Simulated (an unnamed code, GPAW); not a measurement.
# butane-1,4-diamine between two Ir chains: relaxation, then transmission at several levels, part 3 of 4

How well does butane-1,4-diamine between two Ir chains conduct once its atoms have relaxed, and how much do cheaper levels lose?

GPAW 26.7.0 and the unnamed code; unnamed-code plane waves; relaxation of the junction with the lead ends held; PAW set soft_1 (the session's first sound run).

So far, transmission at the Fermi level (one spin): step 3 (plane-wave reference (PBE)) 0.00293. Also conductance of the perfect lead (G₀): step 3 5.81.

### 4. GPAW, dzp

Localised orbitals split the wire into layers that couple to their neighbours alone, which is what the Green's function method needs; double zeta with polarisation is the usual level for numbers.

This step: GPAW LCAO, PAW setups; Landauer transmission from Green's functions with principal layers (ASE), zero bias (GPAW 26.7.0).

Input file run.py:

```python
import json
import numpy as np
from ase import Atoms
from ase.transport.calculators import TransportCalculator
from gpaw import GPAW, FermiDirac
from gpaw.lcao.tools import get_lcao_hamiltonian
from scipy.linalg import eigh

# The junction with lead layers at both ends, along the third cell vector
device = Atoms(
    ['Ir', 'Ir', 'Ir', 'Ir', 'Ir', 'Ir', 'Ir', 'Ir', 'N', 'H', 'H', 'H', 'H', 'C', 'C', 'H', 'H', 'H', 'H', 'C', 'C', 'H', 'H', 'H', 'H', 'N', 'Ir', 'Ir', 'Ir', 'Ir', 'Ir', 'Ir', 'Ir', 'Ir'],
    positions=[
        [4.62857, 4.50000, 1.15000],
        [4.62857, 4.50000, 3.45000],
        [4.62857, 4.50000, 5.75000],
        [4.62857, 4.50000, 8.05000],
        [4.62857, 4.50000, 10.35000],
        [4.62857, 4.50000, 12.65000],
        [4.18163, 3.24139, 14.53867],
        [4.52530, 3.78095, 16.70869],
        [4.04867, 3.52731, 18.96737],
        [3.29694, 4.22315, 19.03803],
        [3.58127, 2.61575, 18.92641],
        [5.49663, 4.53395, 20.12503],
        [5.63898, 2.77480, 20.12155],
        [4.91988, 3.60167, 20.19455],
        [4.16197, 3.54606, 21.55304],
        [3.48001, 4.41094, 21.60931],
        [3.52356, 2.64741, 21.56876],
        [5.69572, 2.62361, 22.79718],
        [5.77774, 4.38579, 22.75684],
        [5.07707, 3.53599, 22.81295],
        [4.32054, 3.60791, 24.17149],
        [3.58327, 2.79710, 24.24418],
        [3.76454, 4.55271, 24.24140],
        [5.63620, 2.59149, 25.43948],
        [5.95750, 4.19201, 25.32794],
        [5.18985, 3.51362, 25.39852],
        [4.72058, 3.77604, 27.65697],
        [5.04973, 3.23125, 29.82768],
        [4.62857, 4.50000, 31.71549],
        [4.62857, 4.50000, 34.01549],
        [4.62857, 4.50000, 36.31549],
        [4.62857, 4.50000, 38.61549],
        [4.62857, 4.50000, 40.91549],
        [4.62857, 4.50000, 43.21549]],
    cell=[[9.25714, 0.0, 0.0], [0.0, 9.0, 0.0], [0.0, 0.0, 44.36549]],
    pbc=True)

# One principal layer of the lead: the first 5 atoms of the device
lead = Atoms(
    ['Ir', 'Ir', 'Ir', 'Ir', 'Ir'],
    positions=[
        [4.62857, 4.50000, 1.15000],
        [4.62857, 4.50000, 3.45000],
        [4.62857, 4.50000, 5.75000],
        [4.62857, 4.50000, 8.05000],
        [4.62857, 4.50000, 10.35000]],
    cell=[[9.25714, 0.0, 0.0], [0.0, 9.0, 0.0], [0.0, 0.0, 11.5]],
    pbc=True)

settings = dict(mode='lcao', basis='dzp', xc='PBE', h=0.18,
                occupations=FermiDirac(0.1), maxiter=250,
                mixer=dict(beta=0.1, nmaxold=8, weight=100.0),
                convergence=dict(density=0.0001))
energies = np.arange(-2, 2 + 1e-9, 0.025)
eta = 0.0001
n1, n2 = 1, 1
# k and -k transmit alike, so half of the mesh across the current serves
mesh = [(i, j) for i in range(n1) for j in range(n2) if (i, j) <= (-i % n1, -j % n2)]
weights = np.array([1 if (i, j) == (-i % n1, -j % n2) else 2 for i, j in mesh]) / (n1 * n2)

# [... helper functions left out ...]
fermi_lead = ground_state(lead, (1, 1, 10), 'lead.txt')
fermi_device = ground_state(device, (1, 1, 2), 'device.txt')
# [... loop over the mesh left out, but for ...]
        # Shift the lead onto the potential of the device's first layer
        shift = ((H[:, 0, 0] - H0[:, 0, 0]) / S0[0, 0]).real.mean()
# [...]
kT = 8.617333e-5 * 300
bias = [0.1, 0.2, 0.5, 1.0, 1.5, 2.0]
# [... integrals and printing left out ...]
```

Started as:

```console
$ OMP_NUM_THREADS=1 OPENBLAS_NUM_THREADS=1 python run.py
```

The program printed:

```text
basis functions: device 570, principal layer 135
Fermi level: lead -3.9232 eV, device -3.1717 eV; lead shifted by -0.0028 eV
largest coupling past the next layer 1.48e-06 eV, largest misfit of the first layer 0.155 eV
  E-E_F (eV)   T (one spin)  [channel counts left out]
    -2.000    1.0984e-03
    -1.975    9.7502e-04
    -1.950    8.7621e-04
    -1.925    7.9009e-04
    -1.900    7.1424e-04
    -1.875    6.4779e-04
    -1.850    5.9129e-04
    -1.825    5.4365e-04
    -1.800    5.0515e-04
    -1.775    4.7595e-04
    -1.750    4.5652e-04
    -1.725    4.4793e-04
    -1.700    4.5128e-04
    -1.675    4.6846e-04
    -1.650    5.0096e-04
    -1.625    5.4867e-04
[...]
1.825    8.2771e-03
     1.850    7.6969e-03
     1.875    6.9868e-03
     1.900    6.0539e-03
     1.925    4.5218e-03
     1.950    3.3073e-03
     1.975    3.4454e-03
     2.000    3.6630e-03
conductance at 300 K: 0.0052921 G0 a cell; thermopower 6.946 uV/K
current from the zero-bias T(E) at 0.1 V: 0.041846 uA
current from the zero-bias T(E) at 0.2 V: 0.089038 uA
current from the zero-bias T(E) at 0.5 V: 0.27359 uA
current from the zero-bias T(E) at 1.0 V: 0.45531 uA
current from the zero-bias T(E) at 1.5 V: 0.55143 uA
current from the zero-bias T(E) at 2.0 V: 0.61562 uA
```

Numbers from this step:

```yaml
conductance: 0.005292 G₀
largest_coupling_past_the_next_principal_layer: 1.48e-6 eV
largest_misfit_of_the_first_principal_layer: 0.1546 eV
shift_that_aligns_the_lead: -0.002806 eV
basis_functions_of_the_junction: 570
basis_functions_of_a_principal_layer: 135
transmission_at_the_fermi_level_one_spin: 0.005034
```

One spin. The transmission, zone mean by energy, zero at the Fermi level:

| energy (eV) | transmission, zone mean |
| --- | --- |
| -2.000 | 0.00110 |
| -1.800 | 5.1e-4 |
| -1.600 | 6.1e-4 |
| -1.400 | 4.2e-4 |
| -1.200 | 2.5e-4 |
| -1.000 | 2.2e-4 |
| -0.800 | 1.9e-4 |
| -0.600 | 1.8e-4 |
| -0.400 | 4.9e-4 |
| -0.200 | 0.0106 |
| 0.000 | 0.00503 |
| 0.200 | 0.00840 |
| 0.275 | 0.00929 |
| 0.400 | 0.00718 |
| 0.600 | 0.00491 |
| 0.800 | 0.00348 |
| 1.000 | 0.00314 |
| 1.200 | 0.00515 |
| 1.400 | 0.00833 |
| 1.600 | 0.0104 |
| 1.625 | 0.0104 |
| 1.800 | 0.00877 |
| 2.000 | 0.00366 |

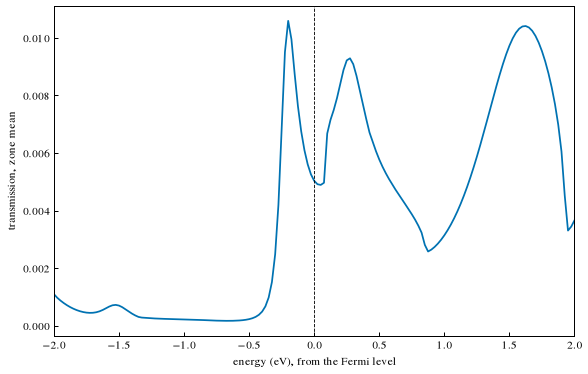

Transmission, zone mean against energy.

Not self-consistent under bias; the bias window is split evenly. Table of current through one cell, from the zero-bias transmission by bias:

| bias (V) | current through one cell, from the zero-bias transmission (μA) |
| --- | --- |
| 0.100 | 0.0418 |
| 0.200 | 0.0890 |
| 0.500 | 0.274 |
| 1.000 | 0.455 |
| 1.500 | 0.551 |
| 2.000 | 0.616 |

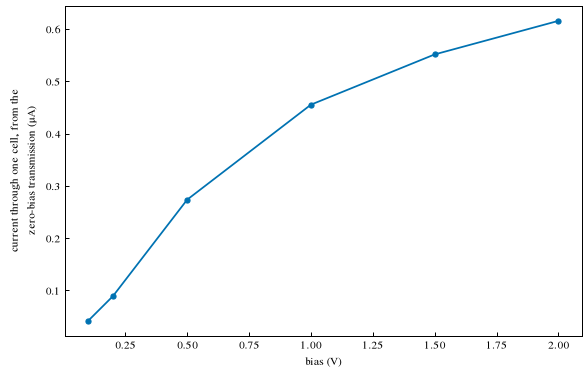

Current through one cell, from the zero-bias transmission, plotted against bias.

Table of transmission of the three most open eigenchannels by energy, zero at the Fermi level:

| energy (eV) | channel 1 | channel 2 | channel 3 |
| --- | --- | --- | --- |
| -2.000 | 0.00110 | 9.8e-7 | 2.4e-7 |
| -1.500 | 7.0e-4 | 6.1e-7 | 4.7e-7 |
| -1.000 | 2.2e-4 | 1.5e-6 | 2.8e-7 |
| -0.500 | 2.3e-4 | 2.3e-6 | 7.1e-7 |
| 0.000 | 0.00501 | 1.9e-5 | 4.8e-6 |
| 0.500 | 0.00577 | 3.6e-6 | 2.4e-8 |
| 1.000 | 0.00314 | 7.0e-7 | 2.3e-9 |
| 1.500 | 0.00973 | 1.4e-6 | 6.0e-9 |
| 2.000 | 0.00366 | 0 | 0 |

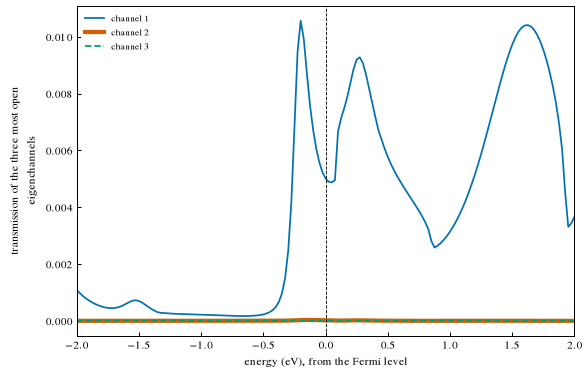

Transmission of the three most open eigenchannels, plotted against energy.

At the Fermi level T is 0.00503 against 0.00293 in plane waves. Couplings past the next layer reach 1.5e-6 eV, small enough to drop; the matrix elements of the cell's first layer differ from the bulk lead's by up to 0.15 eV. That layer keeps its own values in the calculation, and only beyond it is the lead taken as perfect. The Fermi levels of lead and junction count from different zeros of potential, one for each periodic cell; with both set to zero, the small remaining shift is what aligns them. Without spin-orbit coupling, which is large for these atoms, channel counts and T are those of the scalar-relativistic bands. By hand: G = 0.005292 × 77.48 μS = 0.410 μS, a resistance of 2439 kΩ; at 0.1 V a linear junction would pass 0.0410 μA, and the integral over the bias window gives 0.0418 μA.

### 5. Single-zeta polarised basis

The second zeta is dropped, the polarisation orbitals stay.

run.py, as its differences from that of step 4:

```diff
@@ -61,3 +61,3 @@
 
-settings = dict(mode='lcao', basis='dzp', xc='PBE', h=0.18,
+settings = dict(mode='lcao', basis='szp(dzp)', xc='PBE', h=0.18,
                 occupations=FermiDirac(0.1), maxiter=250,
```

The program printed:

```text
basis functions: device 342, principal layer 75
Fermi level: lead -3.6391 eV, device -2.8653 eV; lead shifted by -0.0074 eV
largest coupling past the next layer 1.48e-06 eV, largest misfit of the first layer 0.186 eV
  E-E_F (eV)   T (one spin)  [channel counts left out]
    -2.000    4.9703e-04
    -1.975    4.7255e-04
    -1.950    4.5110e-04
[...]
1.975    1.1135e-02
     2.000    1.2778e-02
conductance at 300 K: 0.012722 G0 a cell; thermopower 7.79 uV/K
current from the zero-bias T(E) at 0.1 V: 0.10106 uA
current from the zero-bias T(E) at 0.2 V: 0.21742 uA
current from the zero-bias T(E) at 0.5 V: 0.6429 uA
current from the zero-bias T(E) at 1.0 V: 0.97431 uA
current from the zero-bias T(E) at 1.5 V: 1.1462 uA
current from the zero-bias T(E) at 2.0 V: 1.2768 uA
```

Numbers from this step:

```
conductance                                 : 0.01272 G₀
largest misfit of the first principal layer : 0.1857 eV
shift that aligns the lead                  : -0.007383 eV
basis functions of the junction             : 342
basis functions of a principal layer        : 75
transmission at the Fermi level (one spin)  : 0.01192
```

One spin. The transmission, zone mean by energy, zero at the Fermi level:

| energy (eV) | transmission, zone mean |
| --- | --- |
| -2.0000 | 5.0e-4 |
| -1.7500 | 4.2e-4 |
| -1.5000 | 4.1e-4 |
| -1.2500 | 2.5e-4 |
| -1.0000 | 2.8e-4 |
| -0.7500 | 2.8e-4 |
| -0.5000 | 4.3e-4 |
| -0.2500 | 0.00898 |
| -0.1750 | 0.0304 |
| 0.0000 | 0.0119 |
| 0.2500 | 0.0184 |
| 0.5000 | 0.0103 |
| 0.7500 | 0.00699 |
| 1.0000 | 0.00780 |
| 1.2500 | 0.0161 |
| 1.5000 | 0.0266 |
| 1.6250 | 0.0285 |
| 1.7500 | 0.0275 |
| 2.0000 | 0.0128 |

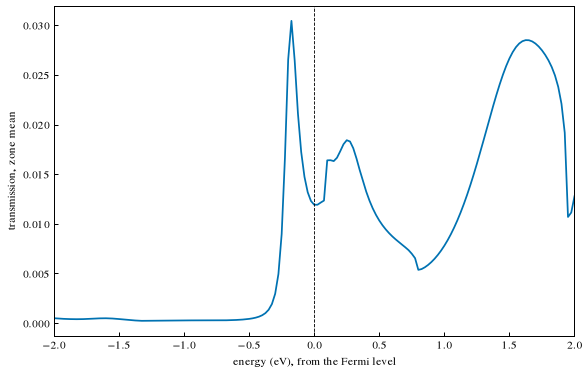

Transmission, zone mean, plotted against energy.

The conductance, 0.0127 G₀, lies 140 % above that of the dzp run.

### 6. Minimal basis

One function for each valence shell of the setup, as for a first survey of a large system.

run.py, as its differences from that of step 5:

```diff
@@ -61,3 +61,3 @@
 
-settings = dict(mode='lcao', basis='szp(dzp)', xc='PBE', h=0.18,
+settings = dict(mode='lcao', basis='sz(dzp)', xc='PBE', h=0.18,
                 occupations=FermiDirac(0.1), maxiter=250,
```

The program printed:

```text
basis functions: device 228, principal layer 60
Fermi level: lead -3.6439 eV, device -2.7654 eV; lead shifted by -0.0064 eV
largest coupling past the next layer 1.47e-06 eV, largest misfit of the first layer 0.156 eV
  E-E_F (eV)   T (one spin)  [channel counts left out]
    -2.000    3.8188e-04
    -1.975    3.6818e-04
    -1.950    3.5746e-04
[...]
1.975    1.0795e-02
     2.000    1.1220e-02
conductance at 300 K: 0.012598 G0 a cell; thermopower 8.266 uV/K
current from the zero-bias T(E) at 0.1 V: 0.09994 uA
current from the zero-bias T(E) at 0.2 V: 0.21387 uA
current from the zero-bias T(E) at 0.5 V: 0.60649 uA
current from the zero-bias T(E) at 1.0 V: 0.91844 uA
current from the zero-bias T(E) at 1.5 V: 1.0733 uA
current from the zero-bias T(E) at 2.0 V: 1.1912 uA
```

Numbers from this step:

* conductance: 0.01260 G₀
* largest coupling past the next principal layer: 1.47e-6 eV
* largest misfit of the first principal layer: 0.1555 eV
* shift that aligns the lead: -0.006410 eV
* basis functions of the junction: 228
* basis functions of a principal layer: 60
* transmission at the Fermi level (one spin): 0.01184

The conductance, 0.0126 G₀, lies 138 % above that of the dzp run.

### 7. LDA in the dzp basis: xc = "LDA"

Back in the dzp basis, the functional changes from PBE to LDA, to set the spread between functionals beside that between bases.

run.py, as its differences from that of step 6:

```diff
@@ -61,3 +61,3 @@
 
-settings = dict(mode='lcao', basis='sz(dzp)', xc='PBE', h=0.18,
+settings = dict(mode='lcao', basis='dzp', xc='LDA', h=0.18,
                 occupations=FermiDirac(0.1), maxiter=250,
```

The program printed:

```text
basis functions: device 570, principal layer 135
Fermi level: lead -4.2187 eV, device -3.4463 eV; lead shifted by -0.0050 eV
largest coupling past the next layer 1.53e-06 eV, largest misfit of the first layer 0.159 eV
  E-E_F (eV)   T (one spin)  channels
    -2.000    1.0608e-03    4.0000
    -1.975    9.5965e-04    4.0000
    -1.950    8.6935e-04    4.0000
[...]
1.975    3.2365e-03    1.0000
     2.000    3.4981e-03    1.0000
conductance at 300 K: 0.0060587 G0 a cell; thermopower 8.076 uV/K
current from the zero-bias T(E) at 0.1 V: 0.047971 uA
current from the zero-bias T(E) at 0.2 V: 0.10239 uA
current from the zero-bias T(E) at 0.5 V: 0.30787 uA
current from the zero-bias T(E) at 1.0 V: 0.4879 uA
current from the zero-bias T(E) at 1.5 V: 0.58033 uA
current from the zero-bias T(E) at 2.0 V: 0.64175 uA
```

This step gave:

```
conductance                                    : 0.006059 G₀
largest coupling past the next principal layer : 1.53e-6 eV
largest misfit of the first principal layer    : 0.1591 eV
shift that aligns the lead                     : -0.005018 eV
basis functions of the junction                : 570
basis functions of a principal layer           : 135
transmission at the Fermi level (one spin)     : 0.005735
```

One spin. Transmission, zone mean against energy, zero at the Fermi level:

| energy (eV) | transmission, zone mean |
| --- | --- |
| -2.000 | 0.00106 |
| -1.800 | 5.2e-4 |
| -1.600 | 6.7e-4 |
| -1.400 | 4.2e-4 |
| -1.200 | 2.6e-4 |
| -1.000 | 2.3e-4 |
| -0.800 | 2.0e-4 |
| -0.600 | 1.9e-4 |
| -0.400 | 4.9e-4 |
| -0.200 | 0.0116 |
| -0.175 | 0.0118 |
| 0.000 | 0.00573 |
| 0.200 | 0.00948 |
| 0.250 | 0.00995 |
| 0.400 | 0.00697 |
| 0.600 | 0.00471 |
| 0.800 | 0.00326 |
| 1.000 | 0.00310 |
| 1.200 | 0.00511 |
| 1.400 | 0.00805 |
| 1.600 | 0.00957 |
| 1.800 | 0.00772 |
| 2.000 | 0.00350 |

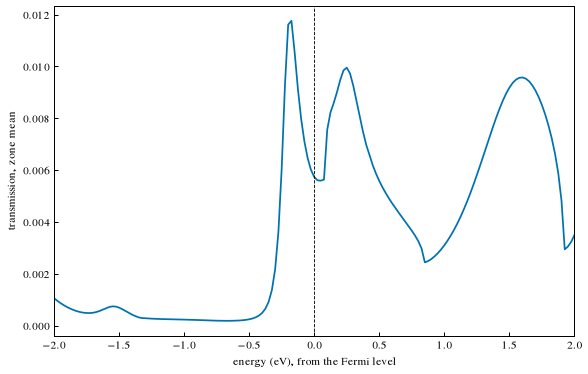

Transmission, zone mean against energy.

The conductance, 0.00606 G₀, lies 14 % above that of the dzp run.

[end of part 3 of 4]

[Logs are printed without paths, hosts, clocks, repeated set-up lines and the standing remarks that a program may print on its own settings, such as how far it seeks lower states.]

[Hosts, paths, dates, database ids (printed as entryN), source tags and the programs' standing remarks are cut or masked in the printed files.]
